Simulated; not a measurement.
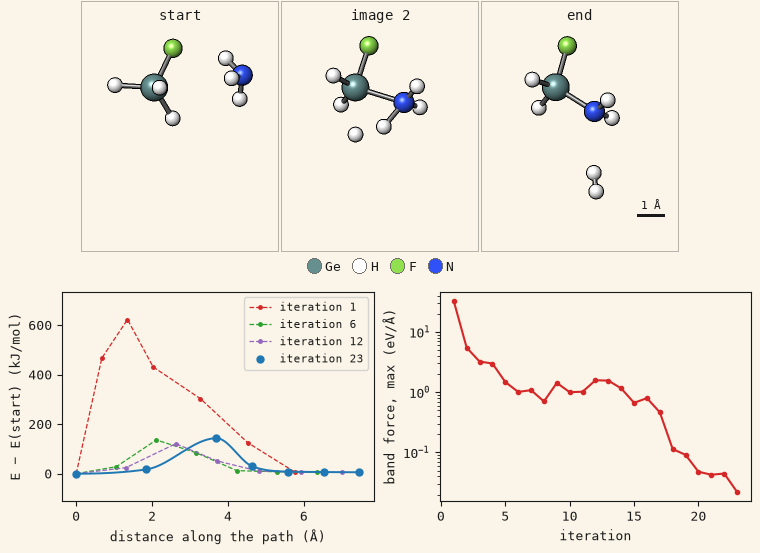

A nudged-elastic-band calculation for GeNH6F. Images are numbered from 0 (start) to 6 (end). The plot follows the band through its iterations. A ball-and-stick model, seen at a tilt.

The calculation used RKS PBE-D4/def2-SVP. Run with 5 movable images; climbing image; force threshold 0.03 eV/Å; iteration limit 60; starting path through a guess of the saddle point.

> How did the profile develop, and is the result final?

The result is final at these settings. The band converged in 23 iterations. The largest component of the band force went from 32 to 0.022 eV/Å. The climbing image converged on the top of the path. Its vibrational analysis gives one imaginary mode (1277i cm⁻¹), as a transition state must have. The first iteration put the highest image at 622.8 kJ/mol. The highest point, image 2, lies 143.4 kJ/mol above the start and 137.5 kJ/mol above the end; the end is at +5.9 kJ/mol relative to the start.

Cost: 2.5 min on 2 threads of Arm Neoverse V1, on a shared host, peak memory 0.13 GiB.
